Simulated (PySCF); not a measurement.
**NEVPT2(3,3)/STO-6G run of BCl2 (SMILES Cl[B]Cl)**

What is the energy change on altering one bond length of BCl2 at NEVPT2(3,3)/STO-6G? Input form: a Python script.

The results are computed with PySCF 2.14.0.

14 further runs of the same task are left out: 2 that didn't finish, 12 set aside as unsound or not needed.

**1. The structure to begin with**

BCl2 has 3 atoms, charge 0, and is taken as a doublet. SMILES: `Cl[B]Cl`. Geometry: relaxed at PBE0-D4/def2-TZVP.

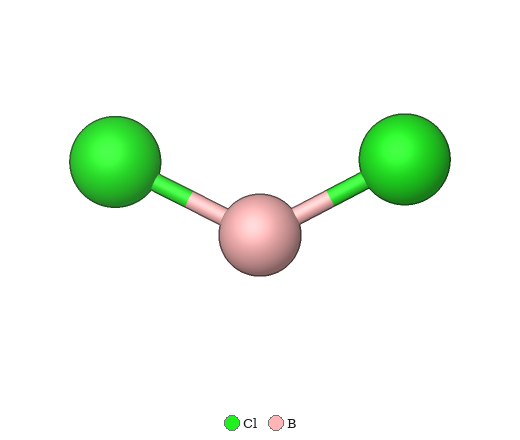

Viewed from a chosen angle; chlorine green, boron pink.

**2. The energy at NEVPT2(3,3)/STO-6G**

File job.py:

```python
import numpy
from pyscf import gto, scf, mp, mcscf, mrpt

mol = gto.M(
    atom=[
    ('Cl', (0.371500, -1.525600, 0.030000)),
    ('B', (-0.463900, -0.050300, -0.256900)),
    ('Cl', (0.081500, 1.511100, 0.213700)),
],
    verbose=3,
    max_memory=1860,
    basis='sto-6g',
    spin=1,
)

mf = mol.ROHF()
mf.conv_tol = 1e-10
mf.kernel()
if not mf.converged:
    mf = mf.newton().run(mf.mo_coeff, mf.mo_occ)

pt = mp.MP2(scf.addons.convert_to_uhf(mf)).run()
noons, natorbs = mcscf.addons.make_natural_orbitals(pt)
print('natural occupations', numpy.round(noons[:40], 4))
cas = mcscf.CASSCF(mf, 3, 3)
cas.fix_spin_(ss=0.75)
cas.natorb = True
cas.kernel(natorbs)
e_pt2 = mrpt.NEVPT(cas).kernel()
energy = cas.e_tot + e_pt2
print('Final energy', energy)
```

Started as:

```bash
$ OMP_NUM_THREADS=1 python job.py
```

Standard output:

```text
converged SCF energy = -940.59396721523
E(UMP2) = -940.635313757773  E_corr = -0.0413465425424663
E(SCS-UMP2) = -940.635614759105  E_corr = -0.0416475438742765
natural occupations [2.     2.     2.     2.     2.     2.     2.     2.     2.     2.
 1.9999 1.9996 1.9996 1.9983 1.9968 1.9963 1.9907 1.9882 1.988  1.0022
 0.0148 0.0142 0.0115]
CASSCF energy = -940.603013867657
CASCI E = -940.603013867657  E(CI) = -2.87534819584687  S^2 = 0.7500000
Sr    (-1)',   E = -0.00030340590165
Si    (+1)',   E = -0.00153339443647
Sijrs (0)  ,   E = -0.01498544277129
Sijr  (+1) ,   E = -0.00514970379939
Srsi  (-1) ,   E = -0.00125310710771
Srs   (-2) ,   E = -0.00056443226478
Sij   (+2) ,   E = -0.00099698157343
Sir   (0)' ,   E = -0.01020159443069
Nevpt2 Energy = -0.034988062285402
Final energy -940.6380019299419
```

It took 2.8 s on 1 thread of AMD EPYC 7R43 (Zen 3), shared host; peak memory 0.11 GiB.

**3. The distorted shape**

File start.xyz:

```xyz
3
BCl2
Cl     0.098814    -2.306260    -0.205288
B     -0.736586    -0.830960    -0.492188
Cl     0.081500     1.511100     0.213700
```

File job.py:

```python
import numpy
from pyscf import gto, scf, mp, mcscf, mrpt

molecule = gto.M(
    atom='start.xyz',
    charge=0,
    spin=1,
    max_memory=1860,
    basis='sto-6g',
    verbose=4,
)

calc0 = scf.ROHF(molecule)
calc0.conv_tol = 1e-10
calc0.kernel()
if not calc0.converged:
    calc0 = calc0.newton().run(calc0.mo_coeff, calc0.mo_occ)

pt = mp.MP2(scf.addons.convert_to_uhf(calc0)).run()
noons, natorbs = mcscf.addons.make_natural_orbitals(pt)
print('natural occupations', numpy.round(noons[:40], 4))
cas = mcscf.CASSCF(calc0, 3, 3)
cas.fix_spin_(ss=0.75)
cas.natorb = True
cas.kernel(natorbs)
e_pt2 = mrpt.NEVPT(cas).kernel()
etot = cas.e_tot + e_pt2
print('E = %.10f Eh' % etot)
```

Started as:

```bash
$ OMP_NUM_THREADS=1 python job.py
```

Standard output:

```text
PySCF version 2.14.0

[INPUT] num. atoms = 3
[INPUT] num. electrons = 39
[INPUT] charge = 0
[INPUT] spin (= nelec alpha-beta = 2S) = 1
[INPUT] symmetry False subgroup None
[INPUT] Mole.unit = angstrom
[INPUT] Symbol           X                Y                Z      unit          X                Y                Z       unit  Magmom
[INPUT]  1 Cl     0.098814000000  -2.306260000000  -0.205288000000 AA    0.186731397273  -4.358199772039  -0.387938096660 Bohr   0.0
[INPUT]  2 B     -0.736586000000  -0.830960000000  -0.492188000000 AA   -1.391945807189  -1.570286820469  -0.930100521797 Bohr   0.0
[INPUT]  3 Cl     0.081500000000   1.511100000000   0.213700000000 AA    0.154012679152   2.855565146830   0.403834472820 Bohr   0.0

nuclear repulsion = 83.4202539123187
number of shells = 13
number of NR pGTOs = 138
number of NR cGTOs = 23
basis = sto-6g
ecp = {}

[... 57 lines left out ...]
converged SCF energy = -940.462047874232
[... 33 lines left out ...]
sorting_mo_energy = False
[... 22 lines left out ...]
1-step CASSCF converged in   4 macro ( 42 JK  11 micro) steps
[... 1 line left out ...]
Natural occ [1.85998245 1.0076867  0.13233085]
Natural orbital (expansion on meta-Lowdin AOs) in CAS space
               #1        #2        #3
0 Cl 1s          0.00003  -0.00003  -0.00001
0 Cl 2s         -0.00193   0.00191   0.00084
0 Cl 3s          0.03124  -0.02538  -0.01452
[... 19 lines of this table left out ...]
2 Cl 3pz         0.18830   0.16109   0.13154
<CAS-nat-orb|mo-hf>  19     17       0.46310601
<CAS-nat-orb|mo-hf>  19     19      -0.77719911
<CAS-nat-orb|mo-hf>  20     20       0.85426125
<CAS-nat-orb|mo-hf>  21     22       0.92112019
CASSCF energy = -940.501164569338
CASCI E = -940.501164569338  E(CI) = -2.27597253748024  S^2 = 0.7500000

******** <class 'pyscf.mrpt.nevpt2.NEVPT'> ********
NEVPT2 (2e+1e, 3o), ncore = 18, nvir = 2
root = 0
Natural occ [1.85998245 1.0076867  0.13233085]
Natural orbital (expansion on meta-Lowdin AOs) in CAS space
               #1        #2        #3
0 Cl 1s          0.00003  -0.00003  -0.00001
0 Cl 2s         -0.00193   0.00191   0.00084
0 Cl 3s          0.03124  -0.02538  -0.01452
[... 19 lines of this table left out ...]
2 Cl 3pz         0.18830   0.16109   0.13154
<CAS-nat-orb|mo-hf>  19     17       0.46310601
<CAS-nat-orb|mo-hf>  19     19      -0.77719911
<CAS-nat-orb|mo-hf>  20     20       0.85426125
<CAS-nat-orb|mo-hf>  21     22       0.92112019
Sr    (-1)',   E = -0.00082881596403
Si    (+1)',   E = -0.00131295799791
Sijrs (0)  ,   E = -0.01256298789109
Sijr  (+1) ,   E = -0.00615967395150
Srsi  (-1) ,   E = -0.00192366238483
Srs   (-2) ,   E = -0.00203334602466
Sij   (+2) ,   E = -0.00097483846439
Sir   (0)' ,   E = -0.00390623351296
Nevpt2 Energy = -0.029702516191382
E = -940.5308670855 Eh
```

It took 1.8 s on 1 thread of AMD EPYC 7R43 (Zen 3), shared host; peak memory 0.11 GiB.

**4. What came out**

Level: NEVPT2(3,3)/STO-6G.

| quantity | value |
| --- | --- |
| first shape: total energy | -940.63800 Eh |
| first shape: dipole moment (Hartree–Fock density) | 1.13 D |
| distorted shape: total energy | -940.53087 Eh |
| distorted shape: dipole moment (Hartree–Fock density) | 1.89 D |
| energy change with the B2–Cl3 bond stretched from 1.720 to 2.579 Å | 2.915 eV |

**Reading.** With the B2–Cl3 bond stretched from 1.720 to 2.579 Å the energy rises by 2.92 eV (281 kJ/mol). The first shape isn't relaxed at this level, so the change isn't measured from a minimum. The minimal basis adds a large error of its own. Mulliken charges (distorted shape) of the mean-field density run from -0.18 on Cl1 to +0.34 on B2.
